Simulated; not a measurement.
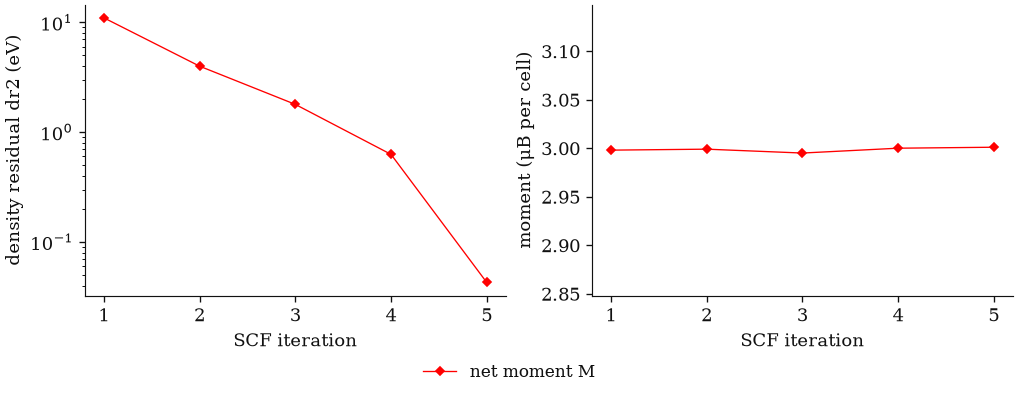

The plot shows the SCF iterations of a calculation: density residual dr2, magnetic moments. dr2 is the charge part; the magnetisation has a residual of its own.

NdCuO₂ (4 atoms in the cell), run with an electronic-structure code.

```
crystal:
  lattice:
    - [1.75470288135, 1.013078180862, 6.370241050105]
    - [-1.75470288135, 1.013078180862, 6.370241050105]
    - [0.0, -2.026156361824, 6.370241050089]
  atoms:
    - { symbol: Cu, position: [0.5, 0.5, 0.5] }
    - { symbol: Nd, position: [0.0, 0.0, 0.0], spin: 3.0 }
    - { symbol: O, position: [0.2667, 0.2667, 0.2667] }
    - { symbol: O, position: [0.7333, 0.7333, 0.7333] }
  symmetry: { detect: false }
basis:
  ecutwfc: 420
  ecutrho_ratio: 4
kpoints:
  mp_grid: { grid: [10, 10, 10], shift: [0.5, 0.5, 0.5] }
hamiltonian:
  xc: pbesol
  hubbard: { sites: [{ species: Nd, l: f, u_eff: 6.0 }], double_counting: fll }
scf:
  occupations: { method: gaussian, width: 0.05 }
output:
  forces: true
  stress: true
magnetization:
  spin_polarized: true
```

Command:
```bash
dft run input.yaml --threads 4 --pin off --max-ram 9216MiB --backend cpu --events-out ev --progress --plain --runs-dir out
```

Question: Did the calculation converge?

Answer: It did not finish: the time limit cut it off after 5 iterations. The residual is still falling at the last step (down to 0.04).

Question: What is the residual at the start and at the end?

Answer: It starts near 11 and ends near 0.04 eV.

Question: How do the moments develop?

Answer: The net moment stays at 3.0 μB per cell, though in an unconverged run this needn't be final.

Run time: the run behind this (4 atoms in its input) was stopped at its time limit after 60 s of wall time on 4 threads of Arm Neoverse V2, with a peak memory of 2.2 GiB. The host was shared, so the time is rough. The program was a development build.
